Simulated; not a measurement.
## Electronic structure of C₄H₄O₂ (SMILES C#CC(=O)OC) in real space

Input

```
crystal:
  periodic: [false, false, false]
  atoms:
    - {symbol: C, position_ang: [0.974799, -0.973783, -2.568151]}
    - {symbol: C, position_ang: [0.417981, -0.518946, -1.608725]}
    - {symbol: C, position_ang: [-0.307237, 0.046419, -0.493133]}
    - {symbol: O, position_ang: [-1.396432, 0.543609, -0.584469]}
    - {symbol: O, position_ang: [0.391451, -0.059279, 0.637272]}
    - {symbol: C, position_ang: [-0.253973, 0.475435, 1.791670]}
    - {symbol: H, position_ang: [1.469021, -1.377809, -3.420816]}
    - {symbol: H, position_ang: [-1.197814, -0.039692, 1.974258]}
    - {symbol: H, position_ang: [-0.451540, 1.539915, 1.659844]}
    - {symbol: H, position_ang: [0.436941, 0.312928, 2.615150]}
basis:
  gaussian: {orbitals: def2-TZVPP}
hamiltonian: {xc: pbe0, dispersion: d4}
output: {orbitals: {seedname: orbitals}}
```

Run with:

```sh
dft run in.yaml --threads 4 --pin off --events-out ev --progress --plain --max-ram 10444MiB
```

Geometry: PBE0-D4/def2-TZVP.

Level of theory: RKS PBE0-D4/def2-TZVPP.

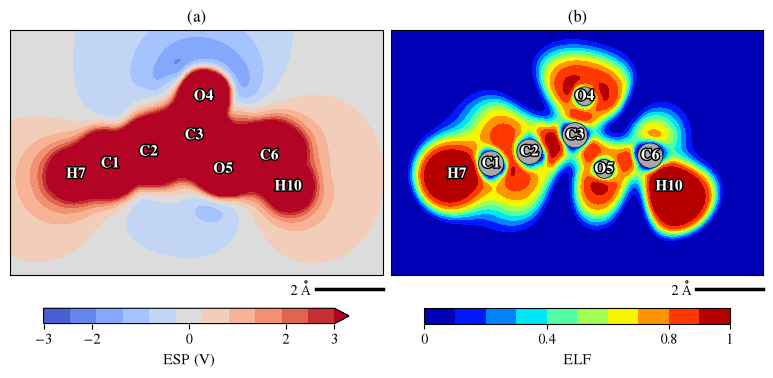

Figure 1. (a) electrostatic potential; (b) ELF on the plane of atoms O5, C6 and H10. Grey discs cover the atomic cores in the ELF map.

**What do the fields say about this system?**

The plane passes through C, O and H nuclei. C–C (1.20 Å): the ELF peaks at about 0.85 between the atoms (a short, multiple covalent bond). C–O (1.20 Å): the ELF peaks at about 0.85 between the atoms; a short, multiple covalent bond. C–H (1.07 Å): the ELF climbs to about 1 towards the hydrogen, as it does in any bond to H: an ordinary covalent bond to hydrogen. C–O (1.33 Å): the ELF peaks at about 0.85 between the atoms: a polar covalent bond. The ELF also peaks beside O5 and O4, away from the bonds: lone-pair regions. In this plane, outside the dense part of the molecule, the potential is most negative (−1.9 V) near O4.

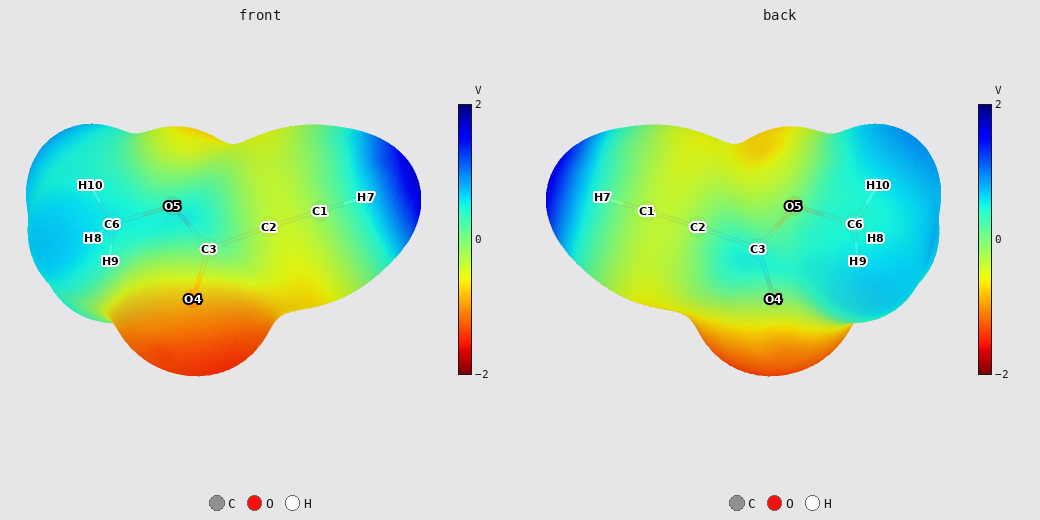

Figure 2. The electrostatic potential painted on the density surface at 0.001 e/bohr³, seen from the front and from behind; red is negative and blue positive.

**Where is the surface potential most negative and most positive?**

The most negative region (about −1.4 V) lies over O4, the most positive (about +1.6 V) over H7. O4 is a likely acceptor of a hydrogen bond.

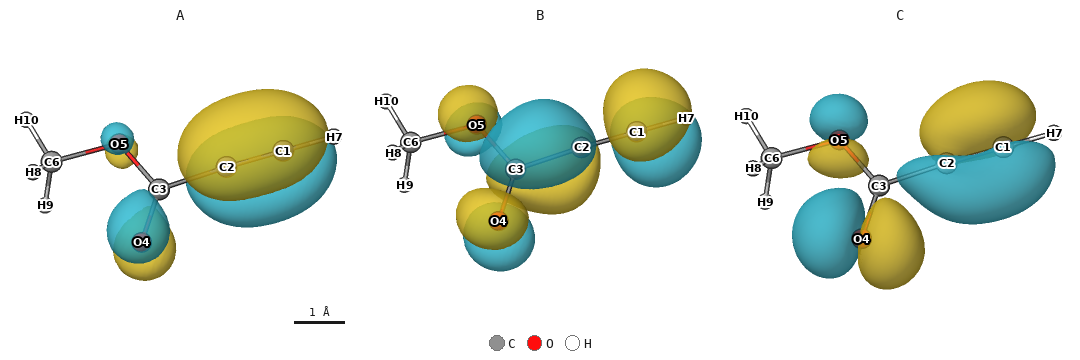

Figure 3. Three frontier orbitals at ±0.1 Å⁻³ᐟ² (yellow and cyan are the two phases), in no order.

**Order the three orbitals by energy and name them.**

A is the HOMO−1 (−8.81 eV). Its weight (Hirshfeld) is mainly on C1 (about 40 %), C2 (about 40 %) and O4 (about 10 %); π-bonding across C1–C2. C is the HOMO (−8.31 eV). Its weight (Hirshfeld) is mainly on O4 (about 45 %), C1 (about 20 %) and C2 (about 20 %). B is the LUMO (−1.32 eV). By Hirshfeld shares it lies mainly on C1 (about 25 %), C3 (about 25 %), O4 (about 20 %), C2 (about 15 %) and O5 (about 10 %).

**What is the HOMO–LUMO gap?**

6.99 eV between the orbital energies.

Run time: the PBE0-D4/def2-TZVPP single point behind this (10 atoms in its input) took 1.3 s of wall time on 4 threads of Intel Xeon Platinum 8488C. The host was shared, and the program was a development build.
